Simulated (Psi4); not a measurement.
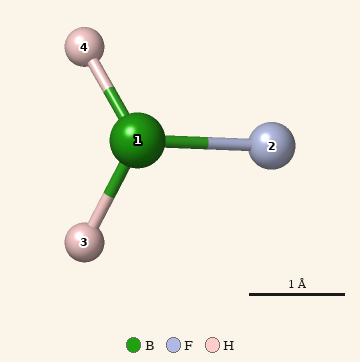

Figure 1. The structure as given in the input (ball-and-stick view, seen on its broad side; atoms are numbered from 1 in the order of the input).

## Excited-state calculation of BH$_{2}$F (charge −1)

BH$_{2}$F, charge −1, multiplicity 2, SMILES [BH2-]F, computed with TDA (HCTH/407)/6-311G*, UKS (Psi4 1.11).

The geometry comes from this level: GFN2-xTB.

## What the program printed
```
=> Loading Basis Set <=

    Name: 6-311G*
    Role: ORBITAL
    Keyword: BASIS

         ---------------------------------------------------------
                                   SCF
                              UKS Reference
                        1 Threads,   1525 MiB Core
         ---------------------------------------------------------

  ==> Geometry <==

    Molecular point group: c1
    Full point group: C1

    Geometry (in Angstrom), charge = -1, multiplicity = 2:

       Center              X                  Y                   Z               Mass
    ------------   -----------------  -----------------  -----------------  -----------------
         B           -0.086340000000     0.304430000000     0.102380000000    11.009305360000
         F            1.031910000000    -0.468820000000     0.732960000000    18.998403162730
         H           -1.140340000000    -0.333670000000     0.256190000000     1.007825032230
         H            0.194760000000     0.498060000000    -1.091520000000     1.007825032230

  Running in c1 symmetry.

  Rotational constants: A =      5.14100  B =      0.46001  C =      0.44726 [cm^-1]
  Rotational constants: A = 154123.36824  B =  13790.82823  C =  13408.43310 [MHz]
  Nuclear repulsion =   24.681591575925811

  Charge       = -1
  Multiplicity = 2
  Electrons    = 17
  Nalpha       = 9
  Nbeta        = 8

  ==> Algorithm <==

  SCF Algorithm Type is DF.
  DIIS enabled.
  MOM disabled.
  Fractional occupation disabled.
  Guess Type is SAD.
  Energy threshold   = 1.00e-06
  Density threshold  = 1.00e-06
  Integral threshold = 1.00e-12

  ==> Primary Basis <==

  Basis Set: 6-311G*
    Blend: 6-311G*
    Number of shells: 22
    Number of basis functions: 42
    Number of Cartesian functions: 44
    Spherical Harmonics?: true
    Max angular momentum: 2

  ==> DFT Potential <==

   => LibXC <=

    Version 7.1.2

   => Composite Functional: HCTH407 <=

    HCTH407 GGA Exchange-Correlation Functional

    Deriv               =              1
    GGA                 =           TRUE
    Meta                =          FALSE

    Exchange Hybrid     =          FALSE
    MP2 Hybrid          =          FALSE

   => Exchange-Correlation Functionals <=

    1.0000         HCTH/407

   => LibXC Density Thresholds  <==

    XC_GGA_XC_HCTH_407:  1.00E-14

   => Molecular Quadrature <=

    Radial Scheme          =       TREUTLER
    Pruning Scheme         =           NONE
    Nuclear Scheme         =       TREUTLER

    Blocking Scheme        =         OCTREE
    BS radius alpha        =              1
    Pruning alpha          =              1
    Radial Points          =             75
    Spherical Points       =            302
    Total Points           =          87729
    Total Blocks           =            699
    Max Points             =            256
    Max Functions          =             42
    Weights Tolerance      =       1.00E-15

   => Loading Basis Set <=

    Name: (6-311G* AUX)
    Role: JKFIT
    Keyword: DF_BASIS_SCF

  ==> Integral Setup <==

  DFHelper Memory: AOs need 0.004 GiB; user supplied 1.024 GiB.
  SCF_SUBTYPE=INCORE selected. In-core MEM_DF algorithm will be used.
  Using in-core AOs.

  ==> MemDFJK: Density-Fitted J/K Matrices <==

    J tasked:                   Yes
    K tasked:                    No
    wK tasked:                   No
    Memory [MiB]:              1048
    Algorithm:                 Core
    Schwarz Cutoff:           1E-12
    Mask sparsity (%):       0.0000
    Fitting Condition:        1E-10

   => Auxiliary Basis Set <=

  Basis Set: (6-311G* AUX)
    Blend: CC-PVTZ-JKFIT
    Number of shells: 70
    Number of basis functions: 218
    Number of Cartesian functions: 262
    Spherical Harmonics?: true
    Max angular momentum: 4

  Cached 100.0% of DFT collocation blocks in 0.094 [GiB].

  Minimum eigenvalue in the overlap matrix is 1.5620074450E-02.
  Reciprocal condition number of the overlap matrix is 3.5186072313E-03.
    Using symmetric orthogonalization.

  ==> Pre-Iterations <==

  SCF Guess: Superposition of Atomic Densities via on-the-fly atomic UHF (no occupation information).

   -------------------------
    Irrep   Nso     Nmo
   -------------------------
     A         42      42
   -------------------------
    Total      42      42
   -------------------------

  ==> Iterations <==

                           Total Energy        Delta E     RMS |[F,P]|

   @DF-UKS iter SAD:  -125.34100288118830   -1.25341e+02   0.00000e+00
   @DF-UKS iter   1:  -125.72154989527527   -3.80547e-01   1.31590e-02 ADIIS/DIIS
   @DF-UKS iter   2:  -125.56541412919169    1.56136e-01   2.03690e-02 ADIIS/DIIS
   @DF-UKS iter   3:  -125.88070592885023   -3.15292e-01   4.77873e-03 ADIIS/DIIS
   @DF-UKS iter   4:  -125.89828511204564   -1.75792e-02   8.97680e-04 ADIIS/DIIS
   @DF-UKS iter   5:  -125.89900044696078   -7.15335e-04   2.08956e-04 ADIIS/DIIS
   @DF-UKS iter   6:  -125.89904582771459   -4.53808e-05   3.69851e-05 DIIS
   @DF-UKS iter   7:  -125.89904740571573   -1.57800e-06   1.03636e-05 DIIS
   @DF-UKS iter   8:  -125.89904751880781   -1.13092e-07   1.86953e-06 DIIS
   @DF-UKS iter   9:  -125.89904752496622   -6.15842e-09   5.02213e-07 DIIS
  Energy and wave function converged.

  ==> Post-Iterations <==

   Electrons on quadrature grid:
      Nalpha   =    9.0000014896 ; deviation = 1.490e-06
      Nbeta    =    8.0000009155 ; deviation = 9.155e-07
      Ntotal   =   17.0000024050 ; deviation = 2.405e-06

   @Spin Contamination Metric:   4.569132241E-03
   @S^2 Expected:                7.500000000E-01
   @S^2 Observed:                7.545691322E-01
   @S   Expected:                5.000000000E-01
   @S   Observed:                5.000000000E-01

    Orbital Energies [Eh]
    ---------------------

    Alpha Occupied:

       1A    -23.913806     2A     -6.269780     3A     -0.785837
       4A     -0.208958     5A     -0.111557     6A     -0.103325
       7A     -0.081848     8A     -0.008427     9A      0.120233

    Alpha Virtual:

      10A      0.273304    11A      0.298887    12A      0.317283
      13A      0.430003    14A      0.469570    15A      0.510701
      16A      0.580784    17A      0.663517    18A      0.707936
      19A      1.023807    20A      1.024077    21A      1.085761
      22A      1.162438    23A      1.278073    24A      1.306715
      25A      1.336974    26A      1.438762    27A      1.838915
      28A      1.945188    29A      2.066356    30A      2.177156
      31A      2.552023    32A      2.612281    33A      3.958706
      34A      3.962426    35A      4.067007    36A      4.073148
      37A      4.451017    38A      6.231597    39A      6.258252
      40A      6.332345    41A     14.232852    42A     66.765924

    Beta Occupied:

       1A    -23.911568     2A     -6.266201     3A     -0.780113
       4A     -0.191775     5A     -0.100328     6A     -0.096471
       7A     -0.067220     8A     -0.001335

    Beta Virtual:

       9A      0.180990    10A      0.272518    11A      0.300770
      12A      0.320623    13A      0.419764    14A      0.472980
      15A      0.529005    16A      0.598047    17A      0.679195
      18A      0.724842    19A      1.066969    20A      1.073973
      21A      1.114840    22A      1.219517    23A      1.303457
      24A      1.323869    25A      1.349170    26A      1.466038
      27A      1.837487    28A      1.995864    29A      2.078526
      30A      2.192945    31A      2.556246    32A      2.618894
      33A      3.966501    34A      3.970155    35A      4.075879
      36A      4.076560    37A      4.457920    38A      6.244542
      39A      6.262287    40A      6.337506    41A     14.240950
      42A     66.770101

    Final Occupation by Irrep:
              A
    DOCC [     8 ]
    SOCC [     1 ]
    NA   [     9 ]
    NB   [     8 ]

  @DF-UKS Final Energy:  -125.89904752496622

   => Energetics <=

    Nuclear Repulsion Energy =             24.6815915759258111
    One-Electron Energy =                -227.4535286841367281
    Two-Electron Energy =                  92.3531688778917186
    DFT Exchange-Correlation Energy =     -15.4802792946470138
    Empirical Dispersion Energy =           0.0000000000000000
    VV10 Nonlocal Energy =                  0.0000000000000000
    Total Energy =                       -125.8990475249662211

  UHF NO Occupations:
  HONO-2 :    7  A 1.9993633
  HONO-1 :    8  A 1.9988359
  HONO-0 :    9  A 1.0000000
  LUNO+0 :   10  A 0.0011641
  LUNO+1 :   11  A 0.0006367
  LUNO+2 :   12  A 0.0003381
  LUNO+3 :   13  A 0.0001305

Computation Completed

Properties will be evaluated at   0.000000,   0.000000,   0.000000 [a0]

Properties computed using the SCF density matrix

 Multipole Moments:

 ------------------------------------------------------------------------------------
     Multipole            Electronic (a.u.)      Nuclear  (a.u.)        Total (a.u.)
 ------------------------------------------------------------------------------------

 L = 1.  Multiply by 2.5417464519 to convert [e a0] to [Debye]
 Dipole X            :        -15.1507251           14.9475636           -0.2031615
 Dipole Y            :          4.5337080           -4.7863739           -0.2526659
 Dipole Z            :        -12.2117831           11.8546488           -0.3571343
 Magnitude           :                                                    0.4823480

 ------------------------------------------------------------------------------------

	total time  =          3 seconds =       0.05 minutes

******************************************************************************************
**********                               WARNING                                **********
**********       The names of excited state variables changed between 1.5       **********
**********     and 1.6. For a quick solution, remove the symmetry specifier     **********
**********   from the variable name. For full details, see 'Notes on Psivars'   **********
**********                        in the documentation.                         **********
******************************************************************************************

         ---------------------------------------------------------
                         TDSCF excitation energies
         ---------------------------------------------------------

  ==> Options <==

     Residual threshold  : 1.0000e-04
     Initial guess       : denominators
     Reference           : UHF
     Solver type         : TDA (Davidson)

  ==> Requested Excitations <==

      4 singlet states with A symmetry

  ==> Seeking the lowest 4 singlet states with A symmetry

                         Generalized Davidson Solver

  ==> Options <==

    Max number of iterations        = 60
    Eigenvector tolerance           = 1.0000e-04
    Max number of expansion vectors = 800

  => Iterations <=
                           Max[D[value]]     Max[|R|]   # vectors
  DavidsonSolver iter   1:   2.01180e-01  4.67942e-02     16
  DavidsonSolver iter   2:   1.69667e-03  9.20862e-03     20
  DavidsonSolver iter   3:   8.38300e-05  2.19490e-03     24
  DavidsonSolver iter   4:   3.92842e-06  2.54490e-04     28
  DavidsonSolver iter   5:   6.61455e-08  6.03797e-05     30      Converged

******************************************************************************************
**********                               WARNING                                **********
**********  Length-gauge rotatory strengths are **NOT** gauge-origin invariant  **********
******************************************************************************************

                                    Excitation Energy         Total Energy        Oscillator Strength             Rotatory Strength
     #   Sym: GS->ES (Trans)        au              eV              au          au (length)    au (velocity)    au (length)    au (velocity)
    ---- -------------------- --------------- --------------- --------------- --------------- --------------- --------------- ---------------
     1        A->A (1 A)       0.15365         4.18111        -125.74539       0.0361          0.0160         -0.0000          0.0000
     2        A->A (1 A)       0.17709         4.81898        -125.72195       0.0068          0.0400          0.0000          0.0000
     3        A->A (1 A)       0.18118         4.93017        -125.71787       0.0052          0.0004         -0.0000         -0.0000
     4        A->A (1 A)       0.19982         5.43747        -125.69922       0.0583          0.0274          0.0000          0.0000

Contributing excitations
Only contributions with abs(coeff) > 1.00e-01 will be printed:

Excited State    1 (1 A):   0.15365 au   296.53 nm f = 0.0361
Alpha orbitals:
  Sums of squares: Xssq =  9.965157e-01
      9a (a) ->  10a (a)    0.997477 (99.496%)
Beta orbitals:
  Sums of squares: Xssq =  3.484336e-03

Excited State    2 (1 A):   0.17709 au   257.28 nm f = 0.0068
Alpha orbitals:
  Sums of squares: Xssq =  9.965809e-01
      9a (a) ->  11a (a)    0.997860 (99.572%)
Beta orbitals:
  Sums of squares: Xssq =  3.419069e-03

Excited State    3 (1 A):   0.18118 au   251.48 nm f = 0.0052
Alpha orbitals:
  Sums of squares: Xssq =  4.134416e-02
      9a (a) ->  12a (a)    0.197258 ( 3.891%)
Beta orbitals:
  Sums of squares: Xssq =  9.586558e-01
      8a (b) ->   9a (b)   -0.978210 (95.689%)

Excited State    4 (1 A):   0.19982 au   228.02 nm f = 0.0583
Alpha orbitals:
  Sums of squares: Xssq =  9.565784e-01
      9a (a) ->  12a (a)   -0.976644 (95.383%)
Beta orbitals:
  Sums of squares: Xssq =  4.342156e-02
      8a (b) ->   9a (b)   -0.199334 ( 3.973%)

******************************************************************************************
**********                               WARNING                                **********
**********       The names of excited state variables changed between 1.5       **********
**********     and 1.6. For a quick solution, remove the symmetry specifier     **********
**********   from the variable name. For full details, see 'Notes on Psivars'   **********
**********                        in the documentation.                         **********
******************************************************************************************
```

## Standard output
```
E = -125.899047525
```

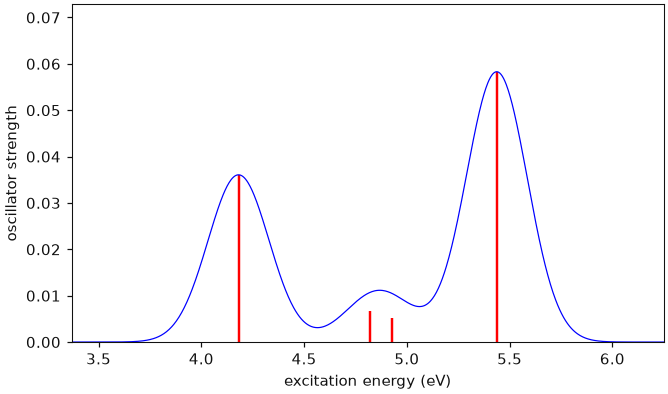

Figure 2. Computed excitations as sticks (degenerate states added up, dark ones marked on the axis), with a Gaussian envelope of 0.35 eV full width at half maximum, scaled to the tallest. Of the 4 states the lowest lies at 4.18 eV (f = 0.036); the strongest line is at 5.44 eV, or 228 nm (f = 0.058).

The run was set up as follows.

## Input (bfh2.py)
```python
import psi4

psi4.set_memory('1600 MB')
psi4.set_num_threads(1)
psi4.core.set_output_file('bfh2.out', False)

m = psi4.geometry("""
-1 2
B     -0.086340     0.304430     0.102380
F      1.031910    -0.468820     0.732960
H     -1.140340    -0.333670     0.256190
H      0.194760     0.498060    -1.091520
units angstrom
symmetry c1
no_reorient
no_com
""")

psi4.set_options({
    'basis': '6-311G*',
    'reference': 'uks',
    'tdscf_states': 4,
    'tdscf_tda': True,
})

e_tot = psi4.energy('td-hcth407', molecule=m)
print('E =', round(e_tot, 9))
```

Command:
```bash
python bfh2.py
```

## Summary

- outcome: converged
- total energy: −125.899048 hartree
- basis functions: 42
- ⟨S²⟩: 0.755
- lowest excitation: 4.18 eV
- hardware: 1 thread of Intel Xeon (Sapphire Rapids), 16 GiB of memory available, shared host
- wall time: 11 s
- peak memory: 0.3 GiB

## Remarks

Also noted for this run: unbound anion.
